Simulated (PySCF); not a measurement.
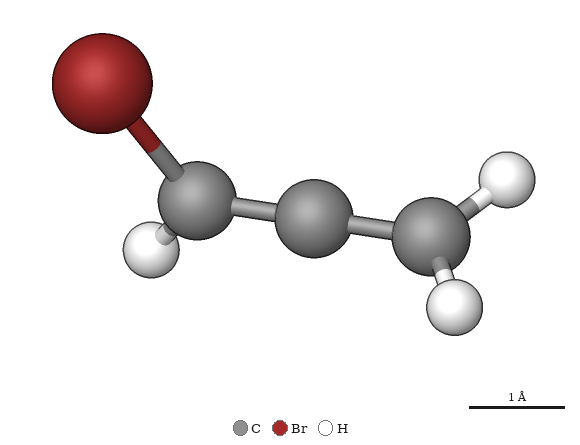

Starting structure of C3H3Br. A ball-and-stick model, seen from a free direction.

The start comes from MMFF94s.

The calculation used PySCF, PBE0-D3(BJ)/def2-SVP geometry optimisation, gas phase.

```xyz
7

C    -1.3443   -0.1686   -0.0130
C    -0.0477   -0.1028   -0.0379
C     1.2453   -0.0393   -0.0635
Br    2.0479    1.5172    0.5072
H    -1.9305    0.1475   -0.8684
H    -1.8635   -0.5154    0.8731
H     1.8928   -0.8385   -0.3975
```

**What does the optimiser find from here?**

The largest move after the best rigid fit is that of Br4, 0.12 Å. Largest moves by element: Br 0.12 Å, H 0.05 Å, C 0.03 Å. Near-neighbour distances that change, for instance: C3–Br4 1.842 → 1.890 Å, C1–H5 1.084 → 1.096 Å, C3–H7 1.081 → 1.093 Å, C2–C3 1.295 → 1.305 Å. Among the angles between lasting bonds that change: C2–C3–Br4 118.1° → 122.7°, Br4–C3–H7 117.3° → 113.8°. The energy falls by 0.068 eV in 4 geometry steps. The largest force component goes from 0.93 to 0.02 eV/Å.

The structure at the end:

```xyz
7

C    -1.3681   -0.1765   -0.0152
C    -0.0634   -0.0965   -0.0347
C     1.2389   -0.0136   -0.0527
Br    2.1706    1.5334    0.5058
H    -1.9677    0.1249   -0.8812
H    -1.9007   -0.5480    0.8673
H     1.8904   -0.8237   -0.3893
```

The end point in the same view:

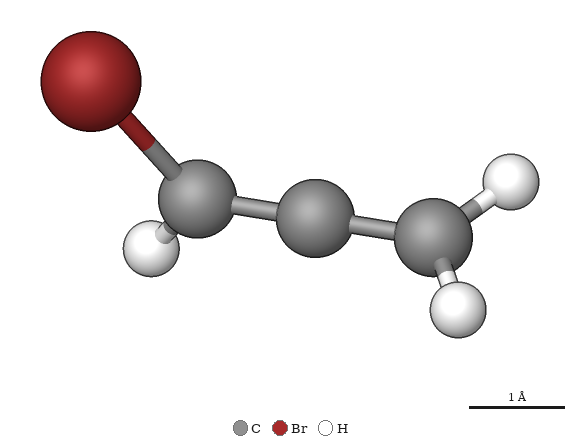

Time and hardware: the PBE0-D3(BJ)/def2-SVP geometry optimisation behind this (7 atoms in its input) took 13 s of wall time on one thread (processor not recorded).
